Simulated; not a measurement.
## Molecular dynamics, with input and output: GaNH4Cl2 (part 1 of 3)

- system: GaNH4Cl2
- method: RKS r2SCAN/def2-SVP

It belongs to a series of runs on one base structure; here: dynamics from the highest image of the converged band.

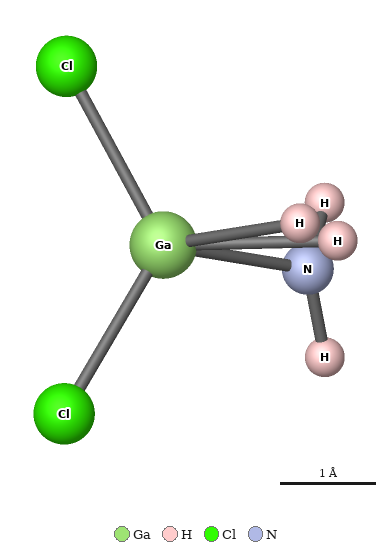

Figure 1. The starting structure (ball-and-stick view, seen at a tilt). Sticks mark near contacts. Bond lengths as drawn: Cl–Ga 2.15 Å, Ga–H 1.84 to 1.85 Å, Ga–N 1.93 Å and H–N 1.02 Å.

Summary

| quantity | value |
| --- | --- |
| outcome | finished |
| mean temperature over the second half | 821 K |
| trajectory | 200 steps, 100 fs |
| ensemble | nve |
| temperature in the input | 100.0 K |
| time step | 0.5 fs |
| potential energy (last step) | −78962.9942 eV |
| mean-field energy (last step) | −78962.9942 eV |
| largest force (length of the vector) (last step) | 0.931 eV/Å |
| hardware | 4 threads of Arm Neoverse V2, 24 GiB of memory available, shared host |
| wall time | 5.7 min (CPU time 22 min) |
| peak memory | 0.18 GiB |

So short a trajectory is not equilibrated.

Input
```yaml
crystal:
  periodic: [false, false, false]
  atoms:
    - { symbol: Ga, position_ang: [0.05933, -0.409822, -0.062916] }
    - { symbol: H, position_ang: [-0.155816, 0.056319, 1.700568] }
    - { symbol: Cl, position_ang: [1.965854, 0.320428, -0.724486] }
    - { symbol: Cl, position_ang: [-1.7445, 0.078652, -1.117039] }
    - { symbol: "N", position_ang: [0.080587, -2.108662, 0.860106] }
    - { symbol: H, position_ang: [-0.700265, -2.752419, 0.720499] }
    - { symbol: H, position_ang: [0.95194, -2.641543, 0.882477] }
    - { symbol: H, position_ang: [-0.08773, -0.921052, 1.710491] }
basis:
  gaussian: { orbitals: def2-SVP }
hamiltonian:
  xc: r2scan
md:
  timestep: 0.5
  n_steps: 200
  ensemble: nve
  temperature: 100.0
  initial_velocities: maxwell_boltzmann
  seed: 5591
```

Run as:
```bash
dft run input.yaml --threads 4 --pin off --max-ram 5120MiB --backend cpu --events-out ev --progress --plain --runs-dir out
```

What the program printed
```
Engine: dft, aarch64-unknown-linux-gnu
Functional definition: r2SCAN
  parameter k0 = 0.174
  parameter k1 = 0.065
  parameter a1 = 4.9479
  exchange = r2scan_x(k0 = k0, k1 = k1, a1 = a1)
  correlation = r2scan_c
1149 factors; their error is unknown
mean field evaluation 1: about -78955.6354 eV, gradient 6.0e1 eV
mean field evaluation 2: about -78926.2108 eV, gradient 1.2e2 eV
mean field evaluation 4: about -78962.4083 eV, gradient 8.4e0 eV
mean field evaluation 8: about -78962.5425 eV, gradient 1.0e-1 eV
mean field evaluation 16: about -78962.4809 eV, gradient 2.0e-4 eV
mean field -78962.48090087 eV, -2901.8176504150 hartree, gradient 8.7e-6 eV, S^2 0.000000; 0 other end points of the search recorded, 0 dependent functions left out
the calculation of the forces begins
reference -78962.48091114 eV, -2901.8176507925 hartree; 38, 38 occupied and 64, 64 virtual orbitals, 1149 factors
md step     0: t =     0.00 fs  T =   100.0 K  F+E_penalty+E_count = -78962.48090087 eV  E_kin = 0.077556 eV  conserved = -78962.40334487 eV  (30 SCF iters)
these checks for a lower state are left out or cut short: starts, cluster_reference, orbital_swaps, neighbouring_geometries, increment
1149 factors; their error is unknown
mean field -78962.47954413 eV, -2901.8176005558 hartree, gradient 2.0e-5 eV, S^2 0.000000; 0 other end points of the search recorded, 0 dependent functions left out
the calculation of the forces begins
reference -78962.47955441 eV, -2901.8176009335 hartree; 38, 38 occupied and 64, 64 virtual orbitals, 1149 factors
md step     1: t =     0.50 fs  T =    98.3 K  F+E_penalty+E_count = -78962.47954413 eV  E_kin = 0.076229 eV  conserved = -78962.40331510 eV  (32 SCF iters)
[... from here on the SCF iterations and repeated set-up lines of each step are left out, up to the last step ...]
md step     2: t =     1.00 fs  T =    93.7 K  F+E_penalty+E_count = -78962.47589828 eV  E_kin = 0.072651 eV  conserved = -78962.40324743 eV  (32 SCF iters)
md step     3: t =     1.50 fs  T =    87.5 K  F+E_penalty+E_count = -78962.47100713 eV  E_kin = 0.067839 eV  conserved = -78962.40316846 eV  (32 SCF iters)
md step     4: t =     2.00 fs  T =    81.2 K  F+E_penalty+E_count = -78962.46610363 eV  E_kin = 0.062999 eV  conserved = -78962.40310490 eV  (31 SCF iters)
md step     5: t =     2.50 fs  T =    76.2 K  F+E_penalty+E_count = -78962.46218540 eV  E_kin = 0.059110 eV  conserved = -78962.40307589 eV  (32 SCF iters)
md step     6: t =     3.00 fs  T =    73.0 K  F+E_penalty+E_count = -78962.45971091 eV  E_kin = 0.056623 eV  conserved = -78962.40308767 eV  (32 SCF iters)
md step     7: t =     3.50 fs  T =    71.4 K  F+E_penalty+E_count = -78962.45850017 eV  E_kin = 0.055368 eV  conserved = -78962.40313227 eV  (33 SCF iters)
md step     8: t =     4.00 fs  T =    70.5 K  F+E_penalty+E_count = -78962.45786179 eV  E_kin = 0.054672 eV  conserved = -78962.40318973 eV  (33 SCF iters)
md step     9: t =     4.50 fs  T =    69.2 K  F+E_penalty+E_count = -78962.45691033 eV  E_kin = 0.053676 eV  conserved = -78962.40323410 eV  (33 SCF iters)
md step    10: t =     5.00 fs  T =    66.7 K  F+E_penalty+E_count = -78962.45497547 eV  E_kin = 0.051733 eV  conserved = -78962.40324219 eV  (32 SCF iters)
md step    11: t =     5.50 fs  T =    62.9 K  F+E_penalty+E_count = -78962.45195446 eV  E_kin = 0.048749 eV  conserved = -78962.40320553 eV  (33 SCF iters)
md step    12: t =     6.00 fs  T =    58.4 K  F+E_penalty+E_count = -78962.44843662 eV  E_kin = 0.045300 eV  conserved = -78962.40313671 eV  (33 SCF iters)
md step    13: t =     6.50 fs  T =    54.7 K  F+E_penalty+E_count = -78962.44549886 eV  E_kin = 0.042432 eV  conserved = -78962.40306734 eV  (33 SCF iters)
md step    14: t =     7.00 fs  T =    53.1 K  F+E_penalty+E_count = -78962.44421717 eV  E_kin = 0.041184 eV  conserved = -78962.40303318 eV  (33 SCF iters)
md step    15: t =     7.50 fs  T =    54.2 K  F+E_penalty+E_count = -78962.44511848 eV  E_kin = 0.042064 eV  conserved = -78962.40305473 eV  (33 SCF iters)
md step    16: t =     8.00 fs  T =    57.7 K  F+E_penalty+E_count = -78962.44786933 eV  E_kin = 0.044744 eV  conserved = -78962.40312494 eV  (33 SCF iters)
md step    17: t =     8.50 fs  T =    62.1 K  F+E_penalty+E_count = -78962.45138649 eV  E_kin = 0.048174 eV  conserved = -78962.40321244 eV  (32 SCF iters)
md step    18: t =     9.00 fs  T =    65.8 K  F+E_penalty+E_count = -78962.45431655 eV  E_kin = 0.051037 eV  conserved = -78962.40327907 eV  (30 SCF iters)
md step    19: t =     9.50 fs  T =    67.5 K  F+E_penalty+E_count = -78962.45562539 eV  E_kin = 0.052327 eV  conserved = -78962.40329826 eV  (33 SCF iters)
md step    20: t =    10.00 fs  T =    66.7 K  F+E_penalty+E_count = -78962.45501280 eV  E_kin = 0.051747 eV  conserved = -78962.40326547 eV  (33 SCF iters)
md step    21: t =    10.50 fs  T =    64.2 K  F+E_penalty+E_count = -78962.45299338 eV  E_kin = 0.049797 eV  conserved = -78962.40319601 eV  (33 SCF iters)
md step    22: t =    11.00 fs  T =    61.3 K  F+E_penalty+E_count = -78962.45066424 eV  E_kin = 0.047548 eV  conserved = -78962.40311627 eV  (32 SCF iters)
md step    23: t =    11.50 fs  T =    59.6 K  F+E_penalty+E_count = -78962.44929330 eV  E_kin = 0.046240 eV  conserved = -78962.40305289 eV  (33 SCF iters)
md step    24: t =    12.00 fs  T =    60.4 K  F+E_penalty+E_count = -78962.44989395 eV  E_kin = 0.046869 eV  conserved = -78962.40302522 eV  (32 SCF iters)
md step    25: t =    12.50 fs  T =    64.3 K  F+E_penalty+E_count = -78962.45291682 eV  E_kin = 0.049877 eV  conserved = -78962.40304005 eV  (32 SCF iters)
md step    26: t =    13.00 fs  T =    71.0 K  F+E_penalty+E_count = -78962.45814133 eV  E_kin = 0.055051 eV  conserved = -78962.40308999 eV  (33 SCF iters)
md step    27: t =    13.50 fs  T =    79.5 K  F+E_penalty+E_count = -78962.46479410 eV  E_kin = 0.061639 eV  conserved = -78962.40315545 eV  (33 SCF iters)
md step    28: t =    14.00 fs  T =    88.5 K  F+E_penalty+E_count = -78962.47186340 eV  E_kin = 0.068654 eV  conserved = -78962.40320969 eV  (33 SCF iters)
md step    29: t =    14.50 fs  T =    97.1 K  F+E_penalty+E_count = -78962.47851794 eV  E_kin = 0.075289 eV  conserved = -78962.40322865 eV  (33 SCF iters)
md step    30: t =    15.00 fs  T =   104.8 K  F+E_penalty+E_count = -78962.48447578 eV  E_kin = 0.081273 eV  conserved = -78962.40320266 eV  (31 SCF iters)
md step    31: t =    15.50 fs  T =   112.2 K  F+E_penalty+E_count = -78962.49014885 eV  E_kin = 0.087006 eV  conserved = -78962.40314273 eV  (31 SCF iters)
md step    32: t =    16.00 fs  T =   120.4 K  F+E_penalty+E_count = -78962.49646177 eV  E_kin = 0.093383 eV  conserved = -78962.40307878 eV  (32 SCF iters)
md step    33: t =    16.50 fs  T =   130.7 K  F+E_penalty+E_count = -78962.50439475 eV  E_kin = 0.101351 eV  conserved = -78962.40304328 eV  (32 SCF iters)
md step    34: t =    17.00 fs  T =   143.7 K  F+E_penalty+E_count = -78962.51448427 eV  E_kin = 0.111431 eV  conserved = -78962.40305304 eV  (31 SCF iters)
md step    35: t =    17.50 fs  T =   159.2 K  F+E_penalty+E_count = -78962.52656467 eV  E_kin = 0.123465 eV  conserved = -78962.40310012 eV  (31 SCF iters)
md step    36: t =    18.00 fs  T =   176.3 K  F+E_penalty+E_count = -78962.53989957 eV  E_kin = 0.136744 eV  conserved = -78962.40315549 eV  (31 SCF iters)
md step    37: t =    18.50 fs  T =   194.0 K  F+E_penalty+E_count = -78962.55362044 eV  E_kin = 0.150432 eV  conserved = -78962.40318866 eV  (31 SCF iters)
md step    38: t =    19.00 fs  T =   211.5 K  F+E_penalty+E_count = -78962.56719848 eV  E_kin = 0.164014 eV  conserved = -78962.40318429 eV  (31 SCF iters)
md step    39: t =    19.50 fs  T =   228.9 K  F+E_penalty+E_count = -78962.58069094 eV  E_kin = 0.177542 eV  conserved = -78962.40314895 eV  (31 SCF iters)
md step    40: t =    20.00 fs  T =   247.0 K  F+E_penalty+E_count = -78962.59465350 eV  E_kin = 0.191547 eV  conserved = -78962.40310605 eV  (30 SCF iters)
md step    41: t =    20.50 fs  T =   266.5 K  F+E_penalty+E_count = -78962.60979401 eV  E_kin = 0.206711 eV  conserved = -78962.40308257 eV  (31 SCF iters)
md step    42: t =    21.00 fs  T =   288.1 K  F+E_penalty+E_count = -78962.62656226 eV  E_kin = 0.223466 eV  conserved = -78962.40309585 eV  (30 SCF iters)
md step    43: t =    21.50 fs  T =   311.7 K  F+E_penalty+E_count = -78962.64488573 eV  E_kin = 0.241742 eV  conserved = -78962.40314353 eV  (31 SCF iters)
md step    44: t =    22.00 fs  T =   336.5 K  F+E_penalty+E_count = -78962.66419751 eV  E_kin = 0.260994 eV  conserved = -78962.40320324 eV  (30 SCF iters)
md step    45: t =    22.50 fs  T =   361.7 K  F+E_penalty+E_count = -78962.68375847 eV  E_kin = 0.280513 eV  conserved = -78962.40324498 eV  (31 SCF iters)
md step    46: t =    23.00 fs  T =   386.6 K  F+E_penalty+E_count = -78962.70309572 eV  E_kin = 0.299847 eV  conserved = -78962.40324879 eV  (30 SCF iters)
md step    47: t =    23.50 fs  T =   411.4 K  F+E_penalty+E_count = -78962.72227139 eV  E_kin = 0.319049 eV  conserved = -78962.40322226 eV  (31 SCF iters)
md step    48: t =    24.00 fs  T =   436.5 K  F+E_penalty+E_count = -78962.74174903 eV  E_kin = 0.338553 eV  conserved = -78962.40319646 eV  (31 SCF iters)
md step    49: t =    24.50 fs  T =   462.6 K  F+E_penalty+E_count = -78962.76193735 eV  E_kin = 0.358739 eV  conserved = -78962.40319853 eV  (31 SCF iters)
md step    50: t =    25.00 fs  T =   489.4 K  F+E_penalty+E_count = -78962.78280029 eV  E_kin = 0.379572 eV  conserved = -78962.40322847 eV  (32 SCF iters)
md step    51: t =    25.50 fs  T =   516.5 K  F+E_penalty+E_count = -78962.80385813 eV  E_kin = 0.400593 eV  conserved = -78962.40326511 eV  (32 SCF iters)
md step    52: t =    26.00 fs  T =   543.1 K  F+E_penalty+E_count = -78962.82450479 eV  E_kin = 0.421216 eV  conserved = -78962.40328892 eV  (32 SCF iters)
md step    53: t =    26.50 fs  T =   568.6 K  F+E_penalty+E_count = -78962.84431433 eV  E_kin = 0.441019 eV  conserved = -78962.40329532 eV  (32 SCF iters)
md step    54: t =    27.00 fs  T =   592.9 K  F+E_penalty+E_count = -78962.86313348 eV  E_kin = 0.459843 eV  conserved = -78962.40329023 eV  (31 SCF iters)
md step    55: t =    27.50 fs  T =   616.0 K  F+E_penalty+E_count = -78962.88100733 eV  E_kin = 0.477726 eV  conserved = -78962.40328107 eV  (30 SCF iters)
md step    56: t =    28.00 fs  T =   638.0 K  F+E_penalty+E_count = -78962.89805420 eV  E_kin = 0.494778 eV  conserved = -78962.40327661 eV  (30 SCF iters)
md step    57: t =    28.50 fs  T =   658.9 K  F+E_penalty+E_count = -78962.91432252 eV  E_kin = 0.511036 eV  conserved = -78962.40328674 eV  (30 SCF iters)
md step    58: t =    29.00 fs  T =   678.6 K  F+E_penalty+E_count = -78962.92964142 eV  E_kin = 0.526324 eV  conserved = -78962.40331745 eV  (30 SCF iters)
md step    59: t =    29.50 fs  T =   696.5 K  F+E_penalty+E_count = -78962.94354681 eV  E_kin = 0.540186 eV  conserved = -78962.40336060 eV  (31 SCF iters)
md step    60: t =    30.00 fs  T =   711.8 K  F+E_penalty+E_count = -78962.95543200 eV  E_kin = 0.552044 eV  conserved = -78962.40338815 eV  (30 SCF iters)
md step    61: t =    30.50 fs  T =   724.2 K  F+E_penalty+E_count = -78962.96498746 eV  E_kin = 0.561624 eV  conserved = -78962.40336314 eV  (30 SCF iters)
md step    62: t =    31.00 fs  T =   734.2 K  F+E_penalty+E_count = -78962.97272250 eV  E_kin = 0.569447 eV  conserved = -78962.40327530 eV  (31 SCF iters)
md step    63: t =    31.50 fs  T =   743.8 K  F+E_penalty+E_count = -78962.98004619 eV  E_kin = 0.576870 eV  conserved = -78962.40317571 eV  (31 SCF iters)
md step    64: t =    32.00 fs  T =   754.7 K  F+E_penalty+E_count = -78962.98847049 eV  E_kin = 0.585318 eV  conserved = -78962.40315238 eV  (31 SCF iters)
md step    65: t =    32.50 fs  T =   767.3 K  F+E_penalty+E_count = -78962.99830136 eV  E_kin = 0.595049 eV  conserved = -78962.40325282 eV  (31 SCF iters)
md step    66: t =    33.00 fs  T =   779.5 K  F+E_penalty+E_count = -78963.00796268 eV  E_kin = 0.604537 eV  conserved = -78962.40342576 eV  (32 SCF iters)
md step    67: t =    33.50 fs  T =   788.1 K  F+E_penalty+E_count = -78963.01479479 eV  E_kin = 0.611244 eV  conserved = -78962.40355111 eV  (32 SCF iters)
md step    68: t =    34.00 fs  T =   790.8 K  F+E_penalty+E_count = -78963.01686170 eV  E_kin = 0.613326 eV  conserved = -78962.40353620 eV  (32 SCF iters)
md step    69: t =    34.50 fs  T =   787.8 K  F+E_penalty+E_count = -78963.01433807 eV  E_kin = 0.610950 eV  conserved = -78962.40338842 eV  (32 SCF iters)
md step    70: t =    35.00 fs  T =   781.7 K  F+E_penalty+E_count = -78963.00944027 eV  E_kin = 0.606246 eV  conserved = -78962.40319452 eV  (32 SCF iters)
md step    71: t =    35.50 fs  T =   776.3 K  F+E_penalty+E_count = -78963.00512869 eV  E_kin = 0.602071 eV  conserved = -78962.40305722 eV  (32 SCF iters)
md step    72: t =    36.00 fs  T =   774.2 K  F+E_penalty+E_count = -78963.00350593 eV  E_kin = 0.600460 eV  conserved = -78962.40304607 eV  (31 SCF iters)
md step    73: t =    36.50 fs  T =   775.7 K  F+E_penalty+E_count = -78963.00474605 eV  E_kin = 0.601584 eV  conserved = -78962.40316213 eV  (31 SCF iters)
md step    74: t =    37.00 fs  T =   778.4 K  F+E_penalty+E_count = -78963.00705954 eV  E_kin = 0.603717 eV  conserved = -78962.40334256 eV  (32 SCF iters)
md step    75: t =    37.50 fs  T =   779.0 K  F+E_penalty+E_count = -78963.00762728 eV  E_kin = 0.604124 eV  conserved = -78962.40350310 eV  (31 SCF iters)
md step    76: t =    38.00 fs  T =   774.2 K  F+E_penalty+E_count = -78963.00398801 eV  E_kin = 0.600437 eV  conserved = -78962.40355077 eV  (32 SCF iters)
md step    77: t =    38.50 fs  T =   763.4 K  F+E_penalty+E_count = -78962.99546508 eV  E_kin = 0.592029 eV  conserved = -78962.40343575 eV  (32 SCF iters)
md step    78: t =    39.00 fs  T =   748.7 K  F+E_penalty+E_count = -78962.98386586 eV  E_kin = 0.580659 eV  conserved = -78962.40320663 eV  (31 SCF iters)
md step    79: t =    39.50 fs  T =   734.6 K  F+E_penalty+E_count = -78962.97270492 eV  E_kin = 0.569705 eV  conserved = -78962.40300041 eV  (32 SCF iters)
md step    80: t =    40.00 fs  T =   724.9 K  F+E_penalty+E_count = -78962.96515689 eV  E_kin = 0.562216 eV  conserved = -78962.40294119 eV  (32 SCF iters)
md step    81: t =    40.50 fs  T =   720.8 K  F+E_penalty+E_count = -78962.96212139 eV  E_kin = 0.559061 eV  conserved = -78962.40306066 eV  (32 SCF iters)
md step    82: t =    41.00 fs  T =   720.2 K  F+E_penalty+E_count = -78962.96178509 eV  E_kin = 0.558521 eV  conserved = -78962.40326394 eV  (32 SCF iters)
md step    83: t =    41.50 fs  T =   719.0 K  F+E_penalty+E_count = -78962.96103914 eV  E_kin = 0.557626 eV  conserved = -78962.40341346 eV  (32 SCF iters)
md step    84: t =    42.00 fs  T =   714.5 K  F+E_penalty+E_count = -78962.95754683 eV  E_kin = 0.554113 eV  conserved = -78962.40343414 eV  (32 SCF iters)
md step    85: t =    42.50 fs  T =   706.1 K  F+E_penalty+E_count = -78962.95094430 eV  E_kin = 0.547610 eV  conserved = -78962.40333438 eV  (32 SCF iters)
md step    86: t =    43.00 fs  T =   695.7 K  F+E_penalty+E_count = -78962.94275051 eV  E_kin = 0.539572 eV  conserved = -78962.40317804 eV  (31 SCF iters)
md step    87: t =    43.50 fs  T =   686.4 K  F+E_penalty+E_count = -78962.93540482 eV  E_kin = 0.532364 eV  conserved = -78962.40304043 eV  (32 SCF iters)
md step    88: t =    44.00 fs  T =   680.9 K  F+E_penalty+E_count = -78962.93106645 eV  E_kin = 0.528087 eV  conserved = -78962.40297963 eV  (32 SCF iters)
md step    89: t =    44.50 fs  T =   680.3 K  F+E_penalty+E_count = -78962.93067345 eV  E_kin = 0.527650 eV  conserved = -78962.40302368 eV  (32 SCF iters)
md step    90: t =    45.00 fs  T =   683.9 K  F+E_penalty+E_count = -78962.93352141 eV  E_kin = 0.530369 eV  conserved = -78962.40315272 eV  (30 SCF iters)
md step    91: t =    45.50 fs  T =   689.0 K  F+E_penalty+E_count = -78962.93765237 eV  E_kin = 0.534369 eV  conserved = -78962.40328377 eV  (31 SCF iters)
md step    92: t =    46.00 fs  T =   693.4 K  F+E_penalty+E_count = -78962.94108395 eV  E_kin = 0.537753 eV  conserved = -78962.40333125 eV  (32 SCF iters)
md step    93: t =    46.50 fs  T =   696.1 K  F+E_penalty+E_count = -78962.94310186 eV  E_kin = 0.539834 eV  conserved = -78962.40326804 eV  (31 SCF iters)
md step    94: t =    47.00 fs  T =   698.3 K  F+E_penalty+E_count = -78962.94468738 eV  E_kin = 0.541539 eV  conserved = -78962.40314858 eV  (32 SCF iters)
md step    95: t =    47.50 fs  T =   702.1 K  F+E_penalty+E_count = -78962.94761675 eV  E_kin = 0.544531 eV  conserved = -78962.40308583 eV  (32 SCF iters)
md step    96: t =    48.00 fs  T =   708.8 K  F+E_penalty+E_count = -78962.95282386 eV  E_kin = 0.549689 eV  conserved = -78962.40313440 eV  (32 SCF iters)
md step    97: t =    48.50 fs  T =   717.4 K  F+E_penalty+E_count = -78962.95962046 eV  E_kin = 0.556385 eV  conserved = -78962.40323568 eV  (32 SCF iters)
md step    98: t =    49.00 fs  T =   726.2 K  F+E_penalty+E_count = -78962.96650495 eV  E_kin = 0.563211 eV  conserved = -78962.40329440 eV  (31 SCF iters)
md step    99: t =    49.50 fs  T =   734.1 K  F+E_penalty+E_count = -78962.97258793 eV  E_kin = 0.569325 eV  conserved = -78962.40326273 eV  (32 SCF iters)
md step   100: t =    50.00 fs  T =   741.6 K  F+E_penalty+E_count = -78962.97831061 eV  E_kin = 0.575135 eV  conserved = -78962.40317600 eV  (32 SCF iters)
md step   101: t =    50.50 fs  T =   750.3 K  F+E_penalty+E_count = -78962.98497965 eV  E_kin = 0.581880 eV  conserved = -78962.40310006 eV  (32 SCF iters)
md step   102: t =    51.00 fs  T =   761.6 K  F+E_penalty+E_count = -78962.99373251 eV  E_kin = 0.590639 eV  conserved = -78962.40309354 eV  (31 SCF iters)
md step   103: t =    51.50 fs  T =   775.5 K  F+E_penalty+E_count = -78963.00465058 eV  E_kin = 0.601481 eV  conserved = -78962.40316945 eV  (31 SCF iters)
```
